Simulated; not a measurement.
## Geometry relaxation of CH$_{7}$BO$_{2}$

The run: geometry relaxation of CH$_{7}$BO$_{2}$. Method and program: RKS revPBE-D4/6-31G*.

It belongs to a series of runs on one base structure; here: end point A relaxed.

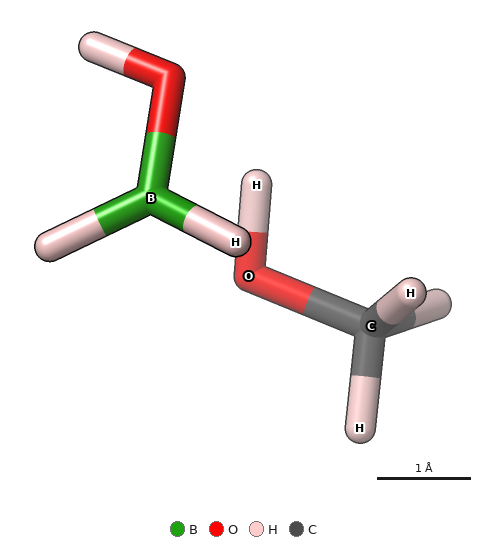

*The starting structure (stick view, seen at a tilt).*

Bond lengths as drawn: B–H 1.21 Å, B–O 1.40 Å, C–H 1.10 to 1.11 Å, C–O 1.44 Å and H–O 0.98 to 0.99 Å.

### Input file
```yaml
crystal:
  periodic: [false, false, false]
  atoms:
    - { symbol: B, position_ang: [0.053093, -0.368153, 0.206311] }
    - { symbol: O, position_ang: [-0.683529, -0.884773, 1.276656] }
    - { symbol: H, position_ang: [-1.616276, -1.014904, 1.008472] }
    - { symbol: H, position_ang: [1.238675, -0.260891, 0.393551] }
    - { symbol: H, position_ang: [-0.472681, -0.190372, -0.869088] }
    - { symbol: O, position_ang: [-0.353222, 1.976512, 1.267118] }
    - { symbol: C, position_ang: [0.865451, 2.482329, 1.839928] }
    - { symbol: H, position_ang: [1.602729, 1.67818, 2.037018] }
    - { symbol: H, position_ang: [1.29573, 3.178258, 1.100043] }
    - { symbol: H, position_ang: [0.676025, 3.038591, 2.780742] }
    - { symbol: H, position_ang: [-0.666095, 1.248722, 1.867049] }
basis:
  gaussian: { orbitals: "6-31G*" }
hamiltonian:
  xc: revpbe
  dispersion: d4
relax:
  f_tol: 0.03
  max_steps: 50
```

Command:
```bash
dft run input.yaml --threads 1 --pin off --max-ram 2048MiB --backend cpu --events-out ev --progress --plain --runs-dir out
```

### Output
```
The last accepted step is kept in [file] (removed where the run ends without a failure and the disk answers)
Engine: dft, aarch64-unknown-linux-gnu
Functional definition: revPBE
  parameter kappa = 1.245
  parameter beta = 0.06672455060314922
  exchange = pbe_x(kappa = kappa, mu = beta*pi^2/3)
  correlation = pbe_c(beta = beta)
902 factors; their error is unknown
mean field evaluation 1: about -5912.3225 eV, gradient 6.2e1 eV
mean field evaluation 2: about -5894.7928 eV, gradient 1.1e2 eV
mean field evaluation 4: about -5919.6588 eV, gradient 5.1e0 eV
mean field evaluation 8: about -5919.7164 eV, gradient 2.4e-1 eV
mean field evaluation 16: about -5919.6621 eV, gradient 3.8e-5 eV
mean field -5919.66212043 eV, -217.5435704347 hartree, gradient 3.8e-5 eV, S^2 0.000000; 0 other end points of the search recorded, 0 dependent functions left out
the calculation of the forces begins
reference -5919.66215104 eV, -217.5435715595 hartree; 17, 17 occupied and 57, 57 virtual orbitals, 902 factors
relax step   1: F+E_penalty+E_count = -5920.11595971 eV  Δ(F+E_penalty+E_count) = +0.000e0 eV  max|allowed force component| = 5.392e-1 eV/Å  Δτ_max = 0.0000 Å  (26 SCF iters, accepted)
these checks for a lower state are left out or cut short: starts, cluster_reference, orbital_swaps, neighbouring_geometries, increment
902 factors; their error is unknown
mean field -5919.67359020 eV, -217.5439919409 hartree, gradient 2.7e-5 eV, S^2 0.000000; 0 other end points of the search recorded, 0 dependent functions left out
[... from here on the field's lines of each further geometry are left out, up to the last ...]
relax step   2: F+E_penalty+E_count = -5920.14203194 eV  Δ(F+E_penalty+E_count) = -2.607e-2 eV  max|allowed force component| = 2.741e-1 eV/Å  Δτ_max = 0.0930 Å  (27 SCF iters, accepted)
relax step   3: F+E_penalty+E_count = -5920.17376162 eV  Δ(F+E_penalty+E_count) = -3.173e-2 eV  max|allowed force component| = 3.599e-1 eV/Å  Δτ_max = 0.1976 Å  (29 SCF iters, accepted)
relax step   4: F+E_penalty+E_count = -5920.17997689 eV  Δ(F+E_penalty+E_count) = -6.215e-3 eV  max|allowed force component| = 4.308e-1 eV/Å  Δτ_max = 0.1368 Å  (29 SCF iters, accepted)
relax step   5: F+E_penalty+E_count = -5920.19984010 eV  Δ(F+E_penalty+E_count) = -1.986e-2 eV  max|allowed force component| = 2.597e-1 eV/Å  Δτ_max = 0.0559 Å  (28 SCF iters, accepted)
relax step   6: F+E_penalty+E_count = -5920.19035162 eV  Δ(F+E_penalty+E_count) = +9.488e-3 eV  max|allowed force component| = 2.783e-1 eV/Å  Δτ_max = 0.1651 Å  (28 SCF iters, rejected (line search))
relax step   7: F+E_penalty+E_count = -5920.20651214 eV  Δ(F+E_penalty+E_count) = -6.672e-3 eV  max|allowed force component| = 1.196e-1 eV/Å  Δτ_max = 0.0699 Å  (28 SCF iters, accepted)
relax step   8: F+E_penalty+E_count = -5920.20898199 eV  Δ(F+E_penalty+E_count) = -2.470e-3 eV  max|allowed force component| = 3.713e-2 eV/Å  Δτ_max = 0.0628 Å  (28 SCF iters, accepted)
relax step   9: F+E_penalty+E_count = -5920.21008220 eV  Δ(F+E_penalty+E_count) = -1.100e-3 eV  max|allowed force component| = 5.610e-2 eV/Å  Δτ_max = 0.0467 Å  (28 SCF iters, accepted)
relax step  10: F+E_penalty+E_count = -5920.21063820 eV  Δ(F+E_penalty+E_count) = -5.560e-4 eV  max|allowed force component| = 5.176e-2 eV/Å  Δτ_max = 0.0566 Å  (28 SCF iters, accepted)
relax step  11: F+E_penalty+E_count = -5920.21103466 eV  Δ(F+E_penalty+E_count) = -3.965e-4 eV  max|allowed force component| = 3.851e-2 eV/Å  Δτ_max = 0.0189 Å  (29 SCF iters, accepted)
relax step  12: F+E_penalty+E_count = -5920.21132753 eV  Δ(F+E_penalty+E_count) = -2.929e-4 eV  max|allowed force component| = 3.203e-2 eV/Å  Δτ_max = 0.0239 Å  (29 SCF iters, accepted)
relax step  13: F+E_penalty+E_count = -5920.21152906 eV  Δ(F+E_penalty+E_count) = -2.015e-4 eV  max|allowed force component| = 3.320e-2 eV/Å  Δτ_max = 0.0331 Å  (28 SCF iters, accepted)
the calculation of the forces begins
reference -5919.70430503 eV, -217.5451206900 hartree; 17, 17 occupied and 57, 57 virtual orbitals, 902 factors
relax step  14: F+E_penalty+E_count = -5920.21162401 eV  Δ(F+E_penalty+E_count) = -9.496e-5 eV  max|allowed force component| = 1.304e-2 eV/Å  Δτ_max = 0.0095 Å  (29 SCF iters, accepted)
```

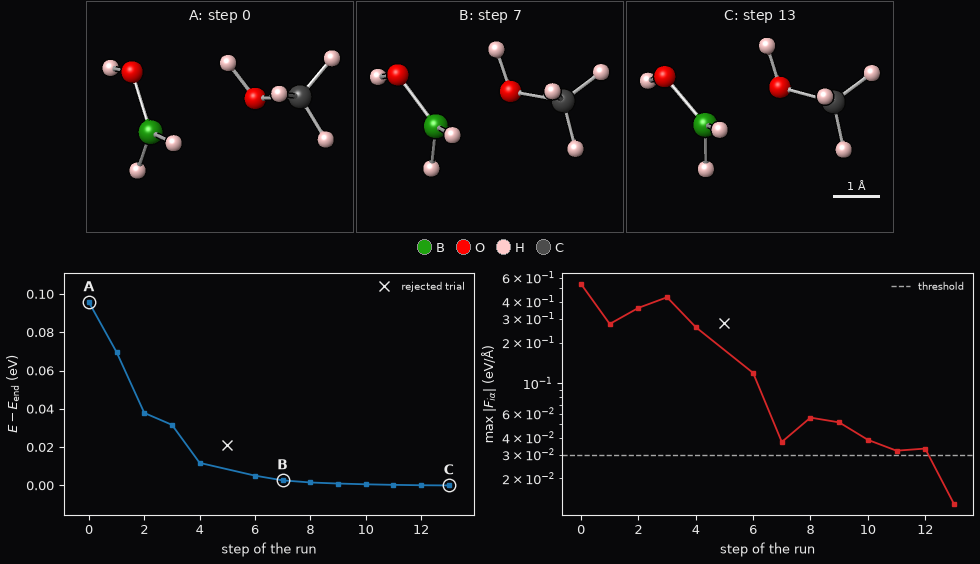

*Frames of the relaxation (ball-and-stick view, seen at a tilt) above the curves, on which the letters mark them (the first geometry is step 0 here and step 1 in the log).*

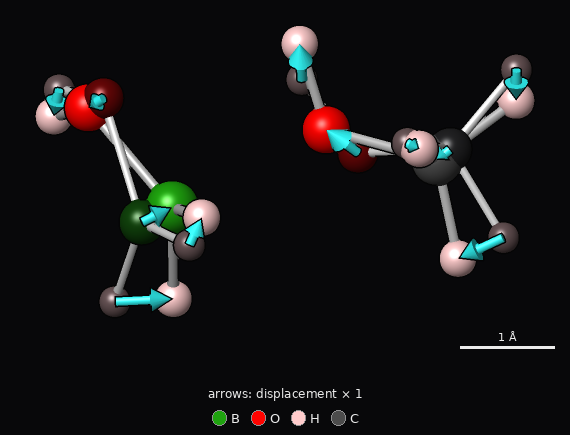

*Start (faint) and end (solid) with the displacements as teal arrows, at true length (ball-and-stick view, seen at a tilt). The two geometries are laid on each other by the best rigid fit.*

Over 13 geometry steps the energy falls by 0.096 eV. Largest force component: 0.54 eV/Å at the start, 0.013 eV/Å at the end. The line search rejected the trial step at point 5 (counted from 0) and went back. The largest move after the best rigid fit is that of H5, 0.63 Å. By element the largest moves are H 0.63 Å, O 0.49 Å, B 0.37 Å, C 0.18 Å. Among the contacts that change: B1–O2 1.398 → 1.411 Å, O6–H11 0.994 → 0.982 Å, B1–H4 1.205 → 1.216 Å, O6–C7 1.438 → 1.448 Å. Among the angles that change: H4–B1–H5 123.5° → 119.9°, C7–O6–H11 106.5° → 108.7°. (Atoms are counted from 1 in the order of the input.)

```
902 factors; their error is unknown
mean field -5919.70427505 eV, -217.5451195884 hartree, gradient 1.8e-5 eV, S^2 0.000000; 1 other end points of the search recorded, 0 dependent functions left out
the calculation of the forces begins
reference -5919.70430503 eV, -217.5451206900 hartree; 17, 17 occupied and 57, 57 virtual orbitals, 902 factors
Total energy: -5920.21165399 eV, -217.5637654206 hartree
Atom 0 at     0.049296    -0.077100     0.426983 Å, force     0.008340    -0.003644     0.007784 eV/Å
Atom 1 at    -0.810767    -0.968684     1.102589 Å, force    -0.002568     0.001152    -0.000715 eV/Å
Atom 2 at    -1.690574    -0.959150     0.679684 Å, force     0.010248     0.003071    -0.001521 eV/Å
Atom 3 at     1.222014    -0.202807     0.723836 Å, force    -0.013043     0.000860    -0.002707 eV/Å
Atom 4 at    -0.256471     0.359760    -0.665012 Å, force    -0.002682     0.000631    -0.003969 eV/Å
Atom 5 at    -0.307626     1.530954     1.465982 Å, force     0.006409    -0.005260    -0.002311 eV/Å
Atom 6 at     0.847362     2.374422     1.694113 Å, force     0.001807    -0.001591    -0.004579 eV/Å
Atom 7 at     1.714165     1.784983     2.041480 Å, force    -0.010816     0.007288    -0.003452 eV/Å
Atom 8 at     1.086348     2.828401     0.721751 Å, force    -0.004763    -0.005915     0.012807 eV/Å
Atom 9 at     0.598251     3.166908     2.420954 Å, force     0.007868    -0.000069    -0.002312 eV/Å
Atom 10 at    -0.512098     1.045813     2.295440 Å, force    -0.000799     0.003478     0.000975 eV/Å
Dipole moment:    -0.112632     0.488534     0.370302 e Å
```

### Trajectory as extended XYZ (Å, eV, eV/Å), 10 of the 14 frames kept, from step=1 to step=14
```
11
Properties=species:S:1:pos:R:3:forces:R:3 step=1 energy=-5920.11596
B     0.0531   -0.3682    0.2063   -0.2731  -0.0607   0.3500
O    -0.6835   -0.8848    1.2767    0.1799   0.1355  -0.3588
H    -1.6163   -1.0149    1.0085    0.0523   0.0174   0.0137
H     1.2387   -0.2609    0.3936   -0.0101   0.0106   0.0171
H    -0.4727   -0.1904   -0.8691    0.0237   0.0075   0.0272
O    -0.3532    1.9765    1.2671   -0.1035  -0.5392   0.2994
C     0.8655    2.4823    1.8399   -0.0021  -0.0213  -0.0387
H     1.6027    1.6782    2.0370   -0.0262   0.0439  -0.0171
H     1.2957    3.1783    1.1000   -0.0283  -0.0291   0.0440
H     0.6760    3.0386    2.7807    0.0091  -0.0053  -0.0182
H    -0.6661    1.2487    1.8670    0.1785   0.4406  -0.3187
11
Properties=species:S:1:pos:R:3:forces:R:3 step=2 energy=-5920.14203
B     0.0430   -0.3025    0.2421   -0.0780   0.0350   0.1391
O    -0.6886   -0.8951    1.2702    0.0135   0.0790  -0.1052
H    -1.6196   -1.0112    0.9922    0.0427  -0.0291   0.0054
H     1.2261   -0.1933    0.4433    0.0243  -0.0422  -0.0105
H    -0.4690   -0.1084   -0.8362    0.0154   0.0399  -0.0009
O    -0.3293    1.8891    1.2464   -0.0313  -0.2741   0.1821
C     0.8662    2.4510    1.8171    0.0850   0.0327  -0.0184
H     1.6214    1.6757    2.0586   -0.0532   0.0371  -0.0305
H     1.2892    3.1275    1.0568   -0.0175  -0.0249   0.0225
H     0.6484    3.0418    2.7314   -0.0264  -0.0444  -0.0602
H    -0.6480    1.2089    1.8858    0.0254   0.1909  -0.1234
11
Properties=species:S:1:pos:R:3:forces:R:3 step=4 energy=-5920.17998
B     0.0403   -0.0638    0.3760    0.0686  -0.4218  -0.1145
O    -0.6916   -0.9255    1.2327   -0.0485   0.2401   0.0087
H    -1.6003   -1.0344    0.8899    0.0365   0.0133   0.0061
H     1.2434   -0.1446    0.5466   -0.0935   0.2259   0.0442
H    -0.4102    0.1989   -0.7187   -0.0075   0.1095   0.0054
O    -0.3242    1.6699    1.2706    0.0238  -0.3131   0.4308
C     0.8608    2.3618    1.7380    0.2959   0.2355   0.1249
H     1.6352    1.6470    2.0909   -0.1699   0.1373  -0.1115
H     1.2539    2.9319    0.8770   -0.0688  -0.1426   0.1187
H     0.6083    3.0755    2.5560   -0.0327  -0.2115  -0.2516
H    -0.6756    1.1667    2.0488   -0.0038   0.1273  -0.2613
11
Properties=species:S:1:pos:R:3:forces:R:3 step=5 energy=-5920.19984
B     0.0399   -0.0564    0.3724    0.1816   0.0523   0.0403
O    -0.6967   -0.9021    1.2327   -0.1356  -0.1037   0.0256
H    -1.6000   -1.0192    0.8804    0.0189  -0.0062   0.0091
H     1.2431   -0.0973    0.5654   -0.0985   0.0147  -0.0812
H    -0.4109    0.2347   -0.7163    0.0301  -0.0155  -0.0192
O    -0.3106    1.6186    1.2881    0.0144   0.0467   0.2597
C     0.8642    2.3451    1.7318    0.0947   0.1492   0.0444
H     1.6420    1.6551    2.1131   -0.0791   0.0704  -0.0585
H     1.2514    2.8831    0.8503   -0.0459  -0.0955   0.0865
H     0.5861    3.0809    2.5152    0.0116  -0.1262  -0.1509
H    -0.6687    1.1410    2.0746    0.0079   0.0138  -0.1559
11
Properties=species:S:1:pos:R:3:forces:R:3 step=7 energy=-5920.20651
B     0.0405   -0.0638    0.3816   -0.0598  -0.0395   0.0875
O    -0.7297   -0.9258    1.2070    0.1196   0.0831  -0.1018
H    -1.6221   -1.0201    0.8239   -0.0184  -0.0015   0.0071
H     1.2391   -0.1078    0.5795   -0.0463  -0.0318   0.0143
H    -0.3861    0.2559   -0.7098    0.0101   0.0019   0.0069
O    -0.3095    1.6031    1.3408    0.0312   0.0161   0.0561
C     0.8667    2.3572    1.7311   -0.0299   0.0159  -0.0452
H     1.6584    1.6935    2.1212   -0.0113   0.0111  -0.0098
H     1.2264    2.8553    0.8181   -0.0093  -0.0306   0.0409
H     0.5925    3.1189    2.4827    0.0092  -0.0145  -0.0242
H    -0.6363    1.1171    2.1317    0.0051  -0.0103  -0.0318
11
Properties=species:S:1:pos:R:3:forces:R:3 step=8 energy=-5920.20898
B     0.0404   -0.0502    0.3956   -0.0337  -0.0208  -0.0003
O    -0.7390   -0.9400    1.1757    0.0371   0.0284  -0.0089
H    -1.6325   -1.0071    0.7893   -0.0052  -0.0099   0.0007
H     1.2349   -0.1096    0.6070    0.0009  -0.0328   0.0143
H    -0.3643    0.2972   -0.6958    0.0077   0.0216  -0.0015
O    -0.3122    1.5757    1.3788   -0.0076   0.0238   0.0367
C     0.8620    2.3541    1.7210   -0.0001  -0.0220  -0.0209
H     1.6626    1.7113    2.1272   -0.0031   0.0229  -0.0095
H     1.2057    2.8138    0.7837    0.0008  -0.0130   0.0057
H     0.5919    3.1444    2.4416   -0.0045   0.0103   0.0128
H    -0.6095    1.0939    2.1836    0.0075  -0.0086  -0.0291
11
Properties=species:S:1:pos:R:3:forces:R:3 step=10 energy=-5920.21064
B     0.0415   -0.0560    0.4108   -0.0270  -0.0200  -0.0204
O    -0.7741   -0.9613    1.1304   -0.0021   0.0447  -0.0394
H    -1.6631   -0.9865    0.7269    0.0246  -0.0025   0.0170
H     1.2265   -0.1523    0.6618    0.0024  -0.0081  -0.0007
H    -0.3174    0.3507   -0.6791    0.0142  -0.0114   0.0399
O    -0.3117    1.5457    1.4377    0.0105  -0.0126   0.0518
C     0.8546    2.3643    1.7081   -0.0170  -0.0219  -0.0119
H     1.6853    1.7600    2.1128   -0.0095   0.0054  -0.0103
H     1.1559    2.7883    0.7394   -0.0094  -0.0049   0.0197
H     0.5909    3.1798    2.4039   -0.0059  -0.0136  -0.0063
H    -0.5487    1.0509    2.2550    0.0194   0.0448  -0.0394
11
Properties=species:S:1:pos:R:3:forces:R:3 step=11 energy=-5920.21104
B     0.0447   -0.0606    0.4132   -0.0165  -0.0194  -0.0151
O    -0.7813   -0.9600    1.1258    0.0077   0.0156  -0.0178
H    -1.6691   -0.9756    0.7205   -0.0006  -0.0024   0.0037
H     1.2278   -0.1686    0.6714   -0.0085   0.0120   0.0043
H    -0.3037    0.3527   -0.6767    0.0096  -0.0059   0.0247
O    -0.3117    1.5423    1.4435    0.0385   0.0011   0.0047
C     0.8520    2.3664    1.7055   -0.0223  -0.0144  -0.0086
H     1.6905    1.7660    2.0992   -0.0052   0.0004  -0.0076
H     1.1403    2.7966    0.7361   -0.0032   0.0005   0.0106
H     0.5897    3.1767    2.4075   -0.0004  -0.0021  -0.0004
H    -0.5395    1.0477    2.2619    0.0007   0.0145   0.0015
11
Properties=species:S:1:pos:R:3:forces:R:3 step=13 energy=-5920.21153
B     0.0476   -0.0756    0.4241    0.0241  -0.0200   0.0163
O    -0.8081   -0.9664    1.1070    0.0087   0.0034   0.0028
H    -1.6885   -0.9626    0.6860   -0.0021   0.0048  -0.0052
H     1.2222   -0.1996    0.7152   -0.0180   0.0059  -0.0002
H    -0.2630    0.3541   -0.6689   -0.0094   0.0122  -0.0080
O    -0.3067    1.5336    1.4619    0.0112   0.0026  -0.0332
C     0.8487    2.3746    1.6967   -0.0050  -0.0036  -0.0095
H     1.7120    1.7836    2.0498   -0.0088   0.0075  -0.0039
H     1.0944    2.8278    0.7256   -0.0031  -0.0045   0.0147
H     0.5955    3.1673    2.4217    0.0139   0.0042  -0.0004
H    -0.5141    1.0466    2.2888   -0.0116  -0.0124   0.0268
11
Properties=species:S:1:pos:R:3:forces:R:3 step=14 energy=-5920.21162
B     0.0493   -0.0771    0.4270    0.0083  -0.0036   0.0078
O    -0.8108   -0.9687    1.1026   -0.0026   0.0012  -0.0007
H    -1.6906   -0.9591    0.6797    0.0102   0.0031  -0.0015
H     1.2220   -0.2028    0.7238   -0.0130   0.0009  -0.0027
H    -0.2565    0.3598   -0.6650   -0.0027   0.0006  -0.0040
O    -0.3076    1.5310    1.4660    0.0064  -0.0053  -0.0023
C     0.8474    2.3744    1.6941    0.0018  -0.0016  -0.0046
H     1.7142    1.7850    2.0415   -0.0108   0.0073  -0.0035
H     1.0863    2.8284    0.7218   -0.0048  -0.0059   0.0128
H     0.5983    3.1669    2.4210    0.0079  -0.0001  -0.0023
H    -0.5121    1.0458    2.2954   -0.0008   0.0035   0.0010
```

### Key numbers

```json
{"quantity": "outcome", "value": "converged"}
{"quantity": "total energy", "value": "−5920.2117 eV"}
{"quantity": "mean-field energy", "value": "−5919.7043 eV"}
{"quantity": "largest force (length of the vector) at the end", "value": "0.015 eV/Å"}
{"quantity": "hardware", "value": "1 thread of Arm Neoverse V1, 24 GiB of memory available, shared host"}
{"quantity": "wall time", "value": "35 s"}
{"quantity": "peak memory", "value": "0.13 GiB"}
```
